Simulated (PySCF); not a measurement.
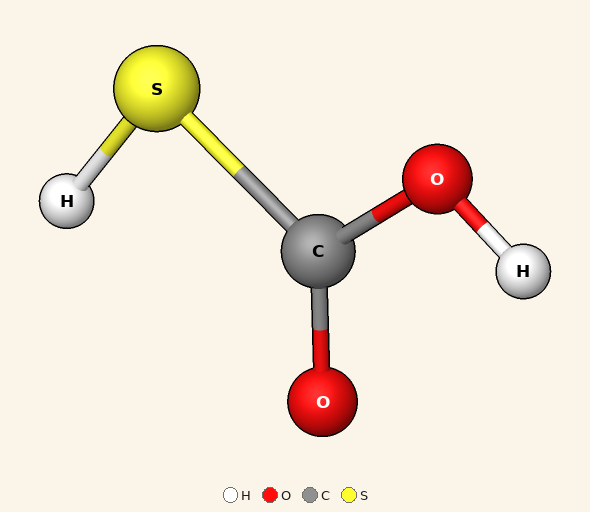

The computed structure is the end point of a PBE0-D4/def2-TZVP optimisation. No frequency run is at hand to confirm it as a minimum. Properties computed with RHF-CCSD(T), frozen core/def2-SVP, density fitting (PySCF 2.14.0).

What is the T1 diagnostic?

0.016.

Time and hardware: the CCSD(T)/def2-SVP run behind this (6 atoms in its input) took 5.2 s of wall time on 4 threads of Intel Xeon at 2.6 GHz. The host was shared with other jobs.
